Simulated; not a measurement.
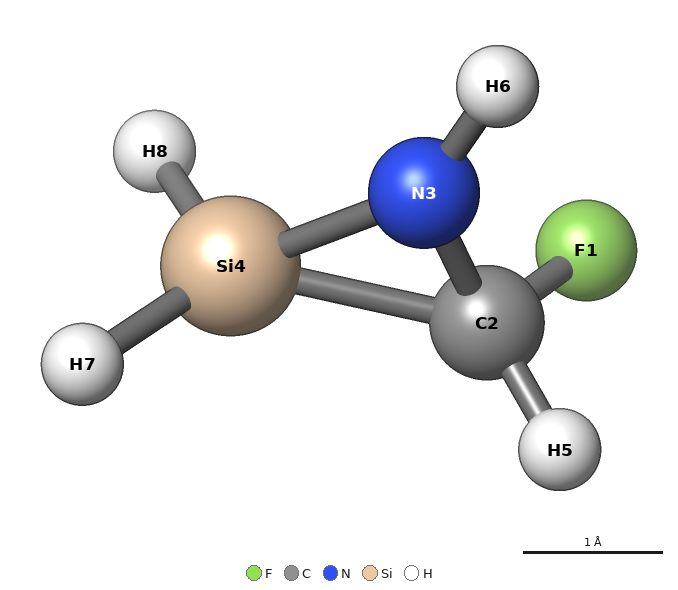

The computed structure is the end point of a PBE-D4/def2-SVP optimisation. No frequency run is at hand to confirm it as a minimum.

**Which bond is the longest?**

C2–Si4, 1.896 Å.

**What is the dihedral angle F1–C2–Si4–N3?**

107° in size, that is anticlinal.

Time and hardware: the calculation behind this (8 atoms in its input) took 16 s of wall time on 2 threads of Arm Neoverse V1. The host was shared with other jobs. The program was a development build.
